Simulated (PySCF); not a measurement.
# Single-point calculation, with input and output: NaP

- system: NaP, multiplicity 3
- method: ROHF/lanl2dz, casscf (PySCF 2.14.0)

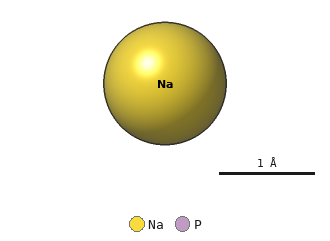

Fig. 1: The structure (ball-and-stick view, seen on its broad side). Sticks mark near contacts. Bond lengths as drawn: Na–P 0.00 Å.

## Input
```python
from pyscf import gto, scf, mcscf

mol = gto.M(
    atom='Na 0 0 0; P 0 0 0',
    basis='lanl2dz',
    ecp={'Na': 'lanl2dz', 'P': 'lanl2dz'},
    charge=0,
    spin=2,
    verbose=3,
)
mf = scf.ROHF(mol)
mf.kernel()
mc = mcscf.CASSCF(mf, 4, 2)
mc.kernel()
mc.analyze()
mf.dip_moment()
print('orbital energies (hartree):', mf.mo_energy[..., max(0, mol.nelec[1]-3):mol.nelec[0]+3].round(4))
```

Run on 1 CPU thread, shared host.

Command:
```bash
python input.py
```

## Output
```
WARN: Atoms [0 1] have the same coordinates

WARN: Atoms [1 0] have the same coordinates

RuntimeError: Ill geometry
```

## Outcome

```tsv
quantity	value
outcome	refused by the program
```

Some settings of this run were drawn to be unusual or wrong. The program refused the input: “Ill geometry”

Run time: the PySCF run behind this (2 atoms in its input) lasted 0.58 s of wall time on one thread (processor not recorded).
